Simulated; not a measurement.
# Heat capacity of PtSe₂ from its phonons

A single layer of PtSe₂ with a hexagonal cell, 2.6 Å from its lowest to its highest nuclei, a = 3.700 Å in the plane. The phonons behind the curve were computed with PBEsol by density-functional perturbation theory on 6 × 6 × 1 wavevectors (a plane-wave cutoff of 420 eV and 12 × 12 × 1 k-points).

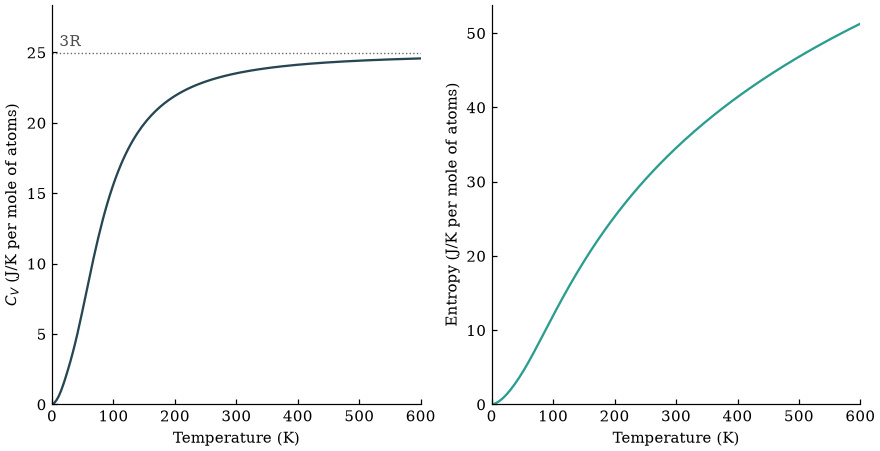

At 300 K the heat capacity is 23.5 J/K per mole of atoms, 94 % of the classical 3R = 24.9. Half of 3R is reached at 79 K and 90 % at 222 K. The highest phonon frequency is 230 cm⁻¹, which corresponds to 331 K: far below that temperature the stiffest modes are hardly excited. The vibrational entropy at 300 K is 34.5 J/K per mole of atoms. The calculation is harmonic and at constant volume, so a measured heat capacity at constant pressure lies somewhat higher at high temperature.

Measured cost: 25 min on 4 threads of Arm Neoverse V1, shared host (DFPT phonons, PBEsol, PtSe2, 3 atoms, k-mesh 12×12×1, cutoff 420 eV, q-mesh 6×6×1).
